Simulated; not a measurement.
A series of calculations on SiH$_{5}$SO

Part 1: Relaxation

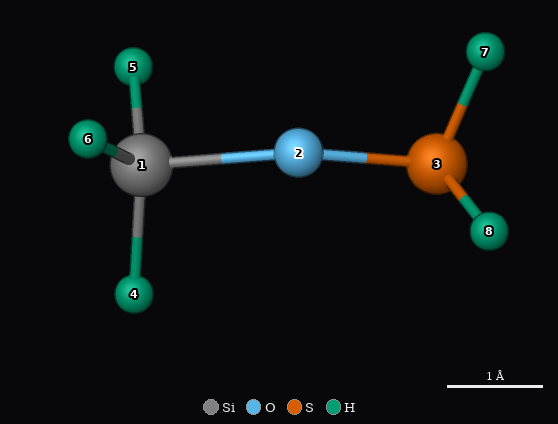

SiH5SO (charge +1), before the relaxation. Style: ball-and-stick. Shown at a tilt.

The run was meant to prepare an end point of a later path (inversion) calculation, from a guessed geometry; whether the relaxed structure still is that end point isn't judged here.

All numbers below come from an electronic-structure code, RKS PBE-D4/def2-SVPD.

The input:
```yaml
crystal:
  periodic: [false, false, false]
  atoms:
    - { symbol: Si, position_ang: [-0.7999, 1.05305, -0.56496] }
    - { symbol: O, position_ang: [0.13669, -0.10017, 0.36889] }
    - { symbol: S, position_ang: [0.8987, -1.44219, 0.17518] }
    - { symbol: H, position_ang: [-1.90549, 0.25912, -1.08446] }
    - { symbol: H, position_ang: [0.13781, 1.50816, -1.58338] }
    - { symbol: H, position_ang: [-1.04222, 1.90948, 0.58199] }
    - { symbol: H, position_ang: [2.09346, -1.10102, 0.78235] }
    - { symbol: H, position_ang: [0.48095, -2.08643, 1.3244] }
total_charge: 1
basis:
  gaussian: { orbitals: def2-SVPD }
hamiltonian:
  xc: pbe
  dispersion: d4
relax:
  f_tol: 0.015
  max_steps: 40
output:
  orbitals: {}
```

Launched with:
```bash
dft run input.yaml --threads 2 --pin off --max-ram 3072MiB --backend cpu --events-out ev --progress --plain --runs-dir out
```

Q: Where does the relaxation end?

A: H6 moves most after the best rigid fit: 0.29 Å. By element the largest moves are H 0.29 Å, O 0.27 Å, S 0.07 Å, Si 0.04 Å. Among the contacts that change: Si1–O2 1.755 → 1.816 Å, O2–S3 1.555 → 1.610 Å, Si1–H4 1.457 → 1.492 Å, Si1–H6 1.452 → 1.487 Å. Bond angles that change, for instance: Si1–O2–S3 139.7° → 123.4°, O2–Si1–H6 93.2° → 98.8°, H4–Si1–H6 118.5° → 116.0°. Over 5 geometry steps the energy falls by 4.73 kcal/mol. Largest force component: 1 eV/Å at the start, 0.0081 eV/Å at the end. Cost: 12 s on 2 threads of Arm Neoverse V1, with other jobs on the host, peak memory 0.14 GiB.

The structure at the end:

```xyz
8

Si   -0.7842    1.0480   -0.5234
O     0.1688   -0.0002    0.6129
S     0.8678   -1.3805    0.1683
H    -1.8714    0.1662   -1.0402
H     0.1921    1.4676   -1.5708
H    -1.2018    2.1026    0.4376
H     2.1363   -1.2043    0.6958
H     0.4925   -2.1994    1.2199
```

After the run, drawn alike:

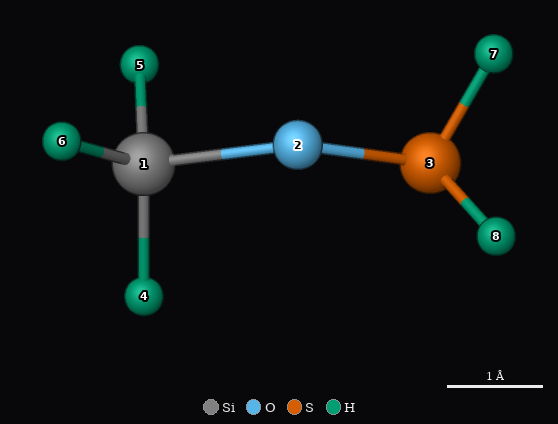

Part 2: Relaxation

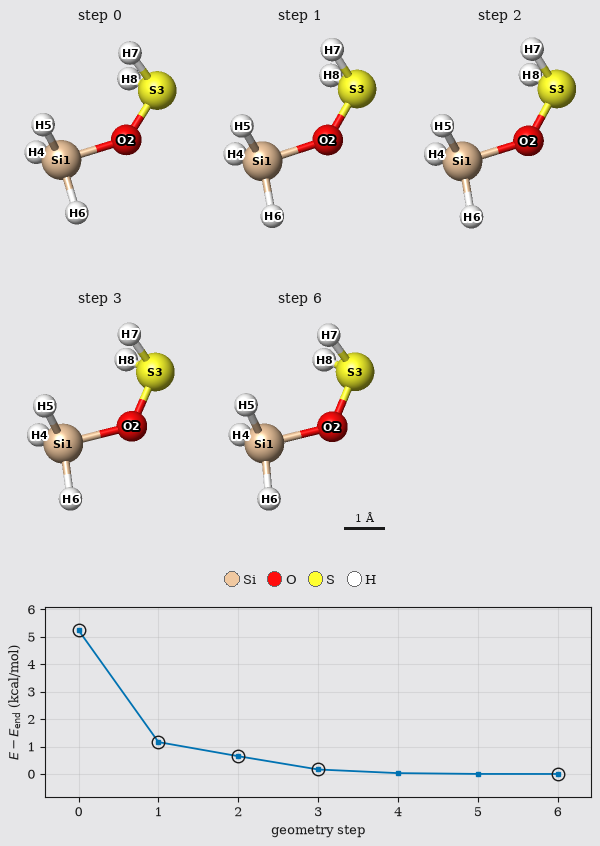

Frames of a relaxation of SiH5SO (charge +1), marked on the history of the run. The picture is a ball-and-stick view, seen from a free direction.

The run was meant to prepare an end point of a later path (inversion) calculation, from a guessed geometry; whether the relaxed structure still is that end point isn't judged here.

Method: RKS PBE-D4/def2-SVPD.

Input
```yaml
crystal:
  periodic: [false, false, false]
  atoms:
    - { symbol: Si, position_ang: [-0.7999, 1.05305, -0.56496] }
    - { symbol: O, position_ang: [0.13669, -0.10017, 0.36889] }
    - { symbol: S, position_ang: [0.8987, -1.44219, 0.17518] }
    - { symbol: H, position_ang: [-1.90549, 0.25912, -1.08446] }
    - { symbol: H, position_ang: [0.13781, 1.50816, -1.58338] }
    - { symbol: H, position_ang: [-1.04222, 1.90948, 0.58199] }
    - { symbol: H, position_ang: [1.52403, -1.16328, -1.02635] }
    - { symbol: H, position_ang: [-0.08875, -2.14872, -0.48515] }
total_charge: 1
basis:
  gaussian: { orbitals: def2-SVPD }
hamiltonian:
  xc: pbe
  dispersion: d4
relax:
  f_tol: 0.015
  max_steps: 40
output:
  orbitals: {}
```

Command:
```bash
dft run input.yaml --threads 2 --pin off --max-ram 3072MiB --backend cpu --events-out ev --progress --plain --runs-dir out
```

What happens along the run?

After 6 geometry steps the energy has fallen by 5.24 kcal/mol. Largest force component: 1.4 eV/Å at the start, 0.0024 eV/Å at the end. H6 moves most after the best rigid fit: 0.22 Å. Largest moves by element: H 0.22 Å, O 0.19 Å, S 0.08 Å, Si 0.08 Å. Among the contacts that change: Si1–O2 1.755 → 1.805 Å, O2–S3 1.555 → 1.599 Å, Si1–H4 1.457 → 1.495 Å, Si1–H6 1.452 → 1.486 Å. Bond angles that change, for instance: Si1–O2–S3 139.7° → 126.8°, O2–Si1–H6 93.2° → 100.9°, O2–S3–H7 99.0° → 103.8°. Cost: 14 s on 2 threads of Arm Neoverse V1, on a shared host, peak memory 0.14 GiB. From step 0 to 1: H6 moves most (0.15 Å), energy −4.08 kcal/mol. From step 1 to 2: O2 moves most (0.03 Å), energy −0.51 kcal/mol. From step 2 to 3: H8 moves most (0.12 Å), energy −0.48 kcal/mol. From step 3 to 6: H8 moves most (0.05 Å), energy −0.16 kcal/mol.

| step | E − E(0), kcal/mol | largest force component, eV/Å |
| --- | --- | --- |
| 0 | 0.00 | 1.3749 |
| 1 | -4.08 | 0.6729 |
| 2 | -4.59 | 0.3834 |
| 3 | -5.08 | 0.3593 |
| 4 | -5.21 | 0.1055 |
| 5 | -5.24 | 0.0205 |
| 6 | -5.24 | 0.0024 |

Part 3: Path

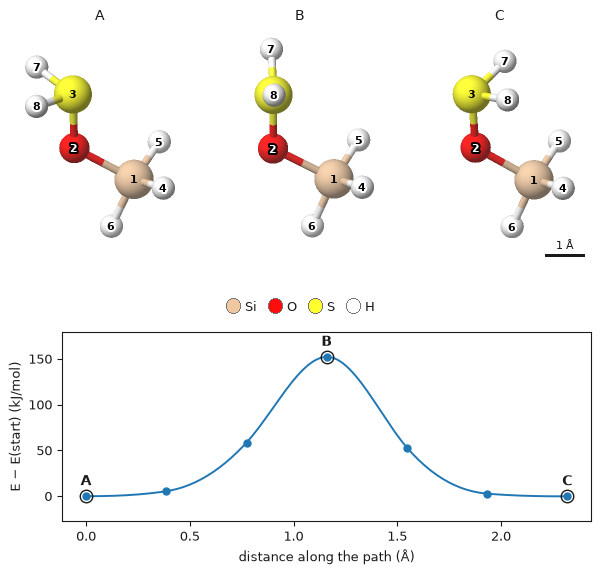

NEB run on SiH5SO (charge +1). Images are numbered from 0 (start) to 6 (end). Frames A to C are images 0, 3, 6. The picture is a ball-and-stick view, seen from a free direction.

The calculation used RKS PBE-D4/def2-SVPD.

Input file:
```yaml
crystal:
  periodic: [false, false, false]
  atoms:
    - { symbol: Si, position_ang: [-0.784139, 1.047973, -0.52347] }
    - { symbol: O, position_ang: [0.168587, -0.00025, 0.612975] }
    - { symbol: S, position_ang: [0.867915, -1.380422, 0.168307] }
    - { symbol: H, position_ang: [-1.871053, 0.166067, -1.040863] }
    - { symbol: H, position_ang: [0.192423, 1.467922, -1.570426] }
    - { symbol: H, position_ang: [-1.202331, 2.102345, 0.437526] }
    - { symbol: H, position_ang: [2.136203, -1.204053, 0.696308] }
    - { symbol: H, position_ang: [0.492394, -2.199583, 1.219653] }
total_charge: 1
basis:
  gaussian: { orbitals: def2-SVPD }
hamiltonian:
  xc: pbe
  dispersion: d4
neb:
  order_check: false
  images: 5
  f_tol: 0.05
  max_iterations: 60
  initial_path: idpp
  final_atoms:
    - { symbol: Si, position_ang: [-0.67955932, 0.92416841, -0.40958386] }
    - { symbol: O, position_ang: [0.15488388, 0.20941001, 1.02285774] }
    - { symbol: S, position_ang: [0.99714004, -1.14953897, 1.0615282] }
    - { symbol: H, position_ang: [-1.62879329, -0.14928577, -0.83668563] }
    - { symbol: H, position_ang: [0.42616799, 1.1433987, -1.39161109] }
    - { symbol: H, position_ang: [-1.28197105, 2.1407647, 0.19432245] }
    - { symbol: H, position_ang: [1.83194369, -1.05452509, -0.04672375] }
    - { symbol: H, position_ang: [0.18018705, -2.06439298, 0.40590594] }
```

Run as
```bash
dft run input.yaml --threads 2 --pin off --max-ram 3072MiB --backend cpu --events-out ev --progress --plain --runs-dir out
```

Q: Read off the barrier and say what moves.

A: The motion is an umbrella inversion at S3. No bond forms or breaks between the ends. Among the angles between lasting bonds that change up to the highest image: H7–S3–H8 92.0° → 120.1°, O2–S3–H8 100.3° → 119.9°. The two ends have nearly the same energy, and the highest point, image 3, lies 152.2 kJ/mol above the start. The band converged in 6 iterations, with a climbing image at the top.

Cost: 58 s on 2 threads of Arm Neoverse V1, with other jobs on the host, peak memory 0.14 GiB.
